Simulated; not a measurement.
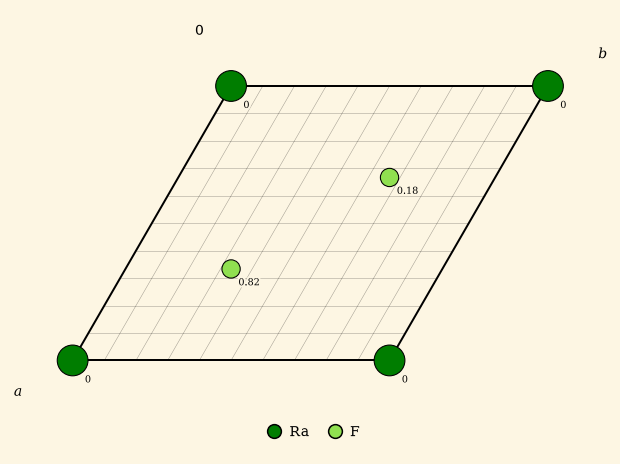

Plan of a unit cell projected along c (a down the page, b across); the numbers are heights as fractions of c, and atoms on the cell's edges are repeated. The grid marks tenths of a and b. Source: the end point of a relaxation at fixed volume with DFT PBE, scalar-relativistic, plane waves, PAW; the starting structure was generated, so it need not be a known form of this composition. All values are computed from the atomic coordinates in the standard setting (tolerance 0.002 Å).

a = 4.347 Å, b = 4.347 Å, c = 5.541 Å, α = 90.00°, β = 90.00°, γ = 120.00°.

Q: What does the cell contain?

A: 1 Ra, 2 F: RaF2, Z = 1.

Q: Give the fractional coordinates of all atoms, to two places.

A:
```json
{"atom": "Ra", "x": "0.00", "y": "0.00", "z": "0.00"}
{"atom": "F", "x": "0.33", "y": "0.67", "z": "0.18"}
{"atom": "F", "x": "0.67", "y": "0.33", "z": "0.82"}
```

Timing: a run of the PBE fixed-volume relaxation behind this (3 atoms in its input) took 25 s on 2 threads of Arm Neoverse N1, with a peak memory of 0.6 GiB. The host was shared, so the time is rough. The program was a development build.
